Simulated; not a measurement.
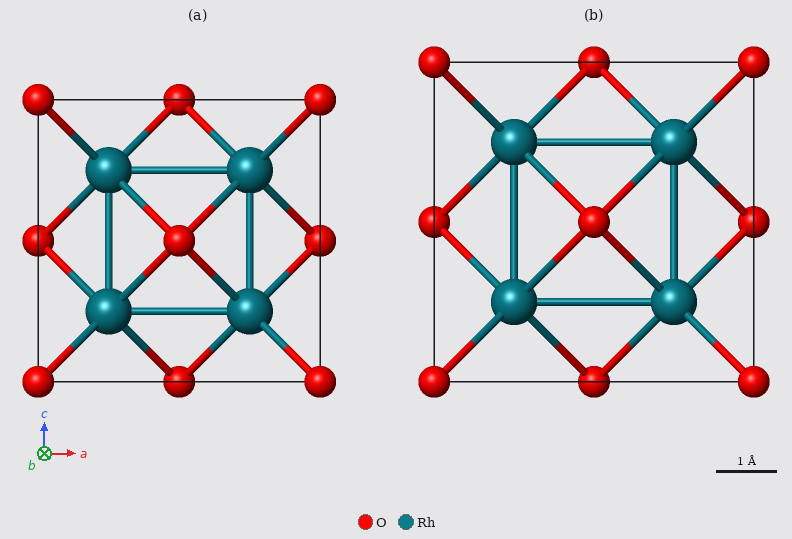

The structure of crystalline Rh2O (a generated structure, set up in Fm-3m) before (left) and after (right) a relaxation, at one scale.

Style: ball-and-stick. Shown: the conventional cell (4 times the calculation's cell), along the b axis. Lengths and directions refer to the drawn axes.

The start is a swapped structure.

Level of theory: DFT, PAW plane waves, r2SCAN. Settings: plane-wave cutoff 500 eV; k-point mesh 12 × 12 × 12; occupations fermi dirac; smearing width 0.0668 eV; no spin polarisation; cell and atoms relaxed; force threshold 0.03 eV/Å; at most 80 steps.

> Summarise the run.

The energy falls by 4.924 eV per cell of the calculation in 6 accepted moves (8 points after the start). All forces vanish by symmetry, so only the cell relaxes. The pressure goes from 191.82 to 0.03 GPa. At 2 points the geometry stayed and the basis and grid were re-selected for the new cell (energy shift of 21.5 meV per cell of the calculation at most each time). No atom moves by more than 0.005 Å relative to the cell. The drawn cell changes as follows: a = b = c 4.701 → 5.327 Å (+13.3 %); the volume changes by +45.5 %. Some distances before and after: Rh–Rh 2.351 → 2.663 Å, O–Rh 2.036 → 2.307 Å. The space group stays Fm-3m (No. 225). The run took 32 s on 2 threads of Intel(R) Xeon(R) 6975P-C (Granite Rapids), with other jobs on the host, peak memory 0.58 GiB.
